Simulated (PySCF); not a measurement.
# Excited-state calculation of C3H12OSi3

The run: excited-state calculation of C3H12OSi3, SMILES C=C(C)[SiH2][SiH2]O[SiH3]. Method and program: TDDFT KT3/ANO-RCC-VDZP, vertical, gas phase, core orbitals frozen in the response (PySCF 2.14.0).

The geometry comes from this level: GFN2-xTB. It belongs to a series of runs on one base structure; here: KT3/ANO-RCC-VDZP; 1 states; level_shift 0.1.

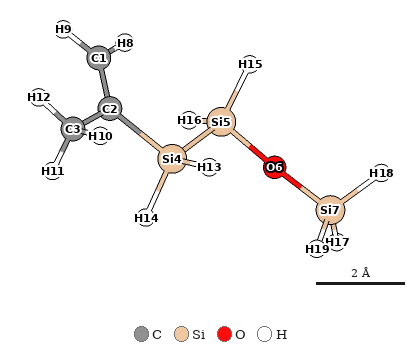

Figure 1. The input geometry (ball-and-stick view, seen at a tilt; atoms are numbered from 1 in the order of the input). Bond lengths as drawn: C–C 1.33 to 1.50 Å, C–H 1.08 to 1.09 Å, C–Si 1.89 Å, H–Si 1.46 to 1.48 Å, O–Si 1.61 to 1.63 Å and Si–Si 2.30 Å.

Results in brief

```tsv
quantity	value
outcome	converged
total energy	−1074.899631 hartree
HOMO	−6.42 eV
LUMO	−1.44 eV
dipole moment	0.90 D
mean polarisability	112.86 a.u.
lowest singlet excitation	4.99 eV
hardware	1 CPU thread, shared host
wall time	4.1 min
peak memory	0.74 GiB
```

Settings noted for this run: KT3/ANO-RCC-VDZP; 1 states; level_shift 0.1.

Input
```
{"job": {"kind": "uv", "xc": "KT3", "basis": "ANO-RCC-VDZP", "nstates": 1, "ntriplets": 2, "tda": false, "scf": {"level_shift": 0.1}}, "charge": 0, "multiplicity": 1}
C     -2.411366     1.092870     0.721308
C     -2.052944    -0.061683     0.175927
C     -3.076515    -1.080746    -0.216308
Si    -0.244546    -0.516556    -0.155143
Si     1.166339     1.204348     0.430564
O      2.683670     0.690460     0.145432
Si     3.985241    -0.263535     0.134399
H     -1.687701     1.840203     1.006029
H     -3.445508     1.347092     0.907232
H     -2.884239    -2.019967     0.299376
H     -3.011365    -1.278315    -1.285026
H     -4.086441    -0.749853     0.019898
H      0.000966    -1.787275     0.561881
H     -0.169798    -0.906327    -1.579470
H      1.153698     1.598690     1.846601
H      1.093526     2.429308    -0.374500
H      4.908641     0.370344    -0.801372
H      4.511327    -0.309647     1.497285
H      3.557211    -1.590159    -0.311248
```

The first line tells a small driver script what to run in PySCF; the rest is the geometry in Å.

Run as:
```bash
OMP_NUM_THREADS=1 python <driver script> task.json out
```

Log
```
final grid: 145080 points
cycle   1  E = -1074.7077911770  dE =  4.900e-01  |g| = 9.516e-01  |ddm| = 5.608e+00
cycle   2  E = -1074.2660911277  dE =  4.417e-01  |g| = 1.754e+00  |ddm| = 2.095e+00
cycle   3  E = -1074.8853868628  dE = -6.193e-01  |g| = 2.257e-01  |ddm| = 1.233e+00
cycle   4  E = -1074.8985080028  dE = -1.312e-02  |g| = 6.600e-02  |ddm| = 3.264e-01
cycle   5  E = -1074.8995668723  dE = -1.059e-03  |g| = 1.472e-02  |ddm| = 6.198e-02
cycle   6  E = -1074.8996200165  dE = -5.314e-05  |g| = 6.581e-03  |ddm| = 2.064e-02
cycle   7  E = -1074.8996298795  dE = -9.863e-06  |g| = 2.105e-03  |ddm| = 7.593e-03
cycle   8  E = -1074.8996308958  dE = -1.016e-06  |g| = 5.823e-04  |ddm| = 1.738e-03
cycle   9  E = -1074.8996309707  dE = -7.494e-08  |g| = 1.565e-04  |ddm| = 6.009e-04
cycle  10  E = -1074.8996309763  dE = -5.589e-09  |g| = 2.914e-05  |ddm| = 1.755e-04
cycle  11  E = -1074.8996309765  dE = -2.451e-10  |g| = 7.460e-06  |ddm| = 5.132e-05
level shift removed, Fock matrix diagonalised once more
converged SCF energy = -1074.8996309765

Static polarisability (au): isotropic 112.864, principal 85.182 115.724 137.686

Singlet excitations
state   eV       nm        f      main configurations
  1   4.9906    248.4   0.00022   H->L 1.00

Triplet excitations (Tamm-Dancoff, eV): 4.3346 4.9142
```

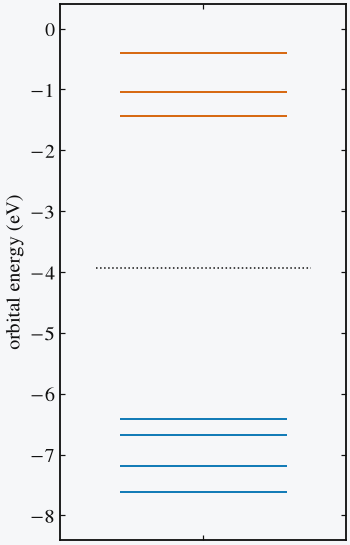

Figure 2. Orbital energies near the frontier; the dotted line parts filled from empty levels, and levels within 0.02 eV of each other stand side by side. Highest filled −6.42 eV, lowest empty −1.44 eV, 4.98 eV apart.

Hardware: one thread of Intel Xeon at 2.5 GHz. The machine was shared with other jobs.
